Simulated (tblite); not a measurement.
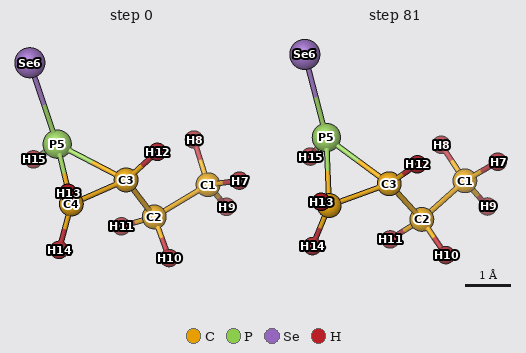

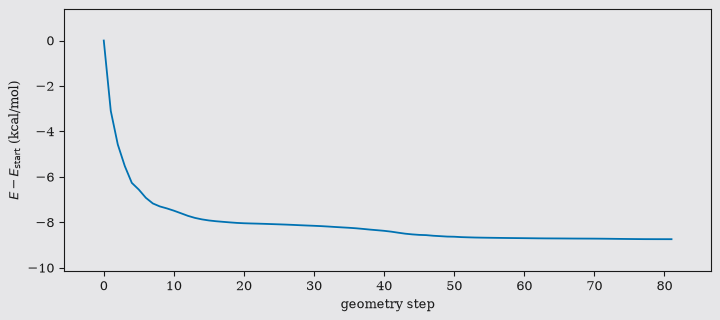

First and last geometry of a relaxation of C$_{4}$H$_{9}$PSe, with the history of the run. Style: ball-and-stick. Shown at a tilt.

The calculation used GFN2-xTB geometry optimisation, gas phase (tblite 0.8.0). 

### What do the curves and the structures tell?

It converged. H7 moves most after the best rigid fit: 0.52 Å. By element the largest moves are H 0.52 Å, Se 0.33 Å, P 0.23 Å, C 0.20 Å. Among the contacts that change: P5–Se6 2.146 → 2.086 Å, P5–H15 1.428 → 1.392 Å, C1–H8 1.124 → 1.090 Å, C4–H13 1.110 → 1.083 Å. Bond angles that change, for instance: C4–P5–H15 117.2° → 103.6°, C3–P5–H15 116.8° → 104.9°, C4–P5–Se6 115.1° → 125.1°. Among other motions, torsion angles change about C2–C3 by about 25°. After 81 geometry steps the energy has fallen by 8.74 kcal/mol.

Time and hardware: the GFN2-xTB geometry optimisation behind this (15 atoms in its input) needed 0.47 s (wall time) on one thread of Arm Neoverse V1, with a peak memory of 0.18 GiB. The host was shared, so the time is rough.
